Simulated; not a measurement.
**Run report: C2H2BrN, single-point calculation**

System: C2H2BrN, multiplicity 2.
Method: UKS wPBEh/def2-TZVPP.

The geometry comes from this level: PBE0-D4/def2-TZVP.

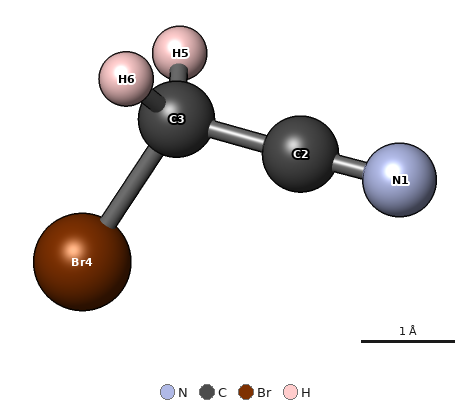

Fig. 1: The input geometry (ball-and-stick view, seen at a tilt; atoms are numbered from 1 in the order of the input). Bond lengths as drawn: Br–C 1.94 Å, C–C 1.44 Å, C–H 1.09 Å and C–N 1.15 Å.

**Input file**
```yaml
crystal:
  periodic: [false, false, false]
  atoms:
    - {symbol: N, position_ang: [0.466249, -1.957080, 0.836230]}
    - {symbol: C, position_ang: [0.272941, -0.905042, 0.416290]}
    - {symbol: C, position_ang: [0.051459, 0.425423, -0.099646]}
    - {symbol: Br, position_ang: [-1.556717, 0.505151, -1.181850]}
    - {symbol: H, position_ang: [0.881575, 0.732352, -0.732965]}
    - {symbol: H, position_ang: [-0.073406, 1.135197, 0.715841]}
basis:
  gaussian: {orbitals: def2-TZVPP}
magnetization: {spin_polarized: true, initial_magnetization: 1}
hamiltonian: {xc: {name: wPBEh}}
accuracy: high
scf: {lower_state_search: full}
output: {forces: true}
```

Hardware: 2 threads of Arm Neoverse V1, 23 GiB of memory available, shared host.

Launch command:
```bash
dft run in.yaml --threads 2 --pin off --events-out ev --progress --plain --max-ram 4352MiB
```

**What the program printed**
```
Error: a molecule whose nuclei and cores have a total charge of 56 cannot have a net charge of 0 together with 1 unpaired electrons
```

**What the run reported**

| quantity | value |
| --- | --- |
| outcome | refused by the program |

**Diagnosis**

This input holds a deliberate fault: the charge and multiplicity don't fit the number of electrons. The program refused the input: “a molecule whose nuclei and cores have a total charge of 56 cannot have a net charge of 0 together with 1 unpaired electrons”

Run time: the run behind this (6 atoms in its input) lasted 0.05 s of wall time on 2 threads of Arm Neoverse V1. The machine was shared, so the time is rough. The program was a development build.
